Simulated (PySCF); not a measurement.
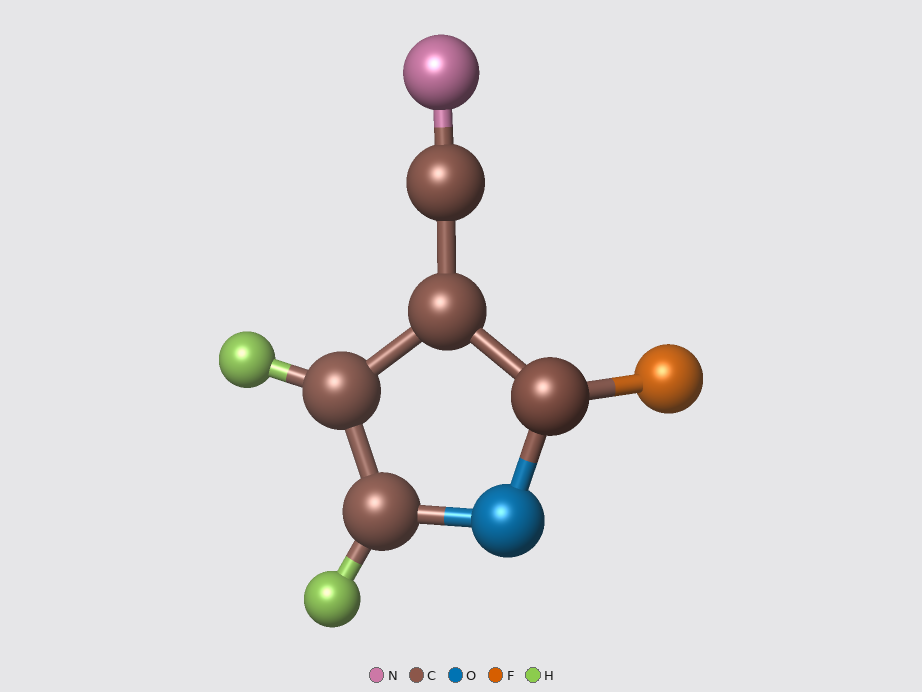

State: charge −1, doublet. The geometry was computed by an optimisation with GFN2-xTB. No frequency run is at hand to confirm it as a minimum. Properties computed with UKS B3LYP, pcH-1 on C F H N O, non-relativistic (PySCF 2.14.0).

What does the calculation give?

The species is C5H2FNO(-) (`[N-]=[C]c1ccoc1F`).
- ⟨S²⟩ of the determinant: 0.756
- isotropic g value: 2.00319

Time and hardware: the PySCF run behind this (10 atoms in its input) took 40 s of wall time on one thread of Arm Neoverse V2, with a peak memory of 0.77 GiB. The host was shared with other jobs.
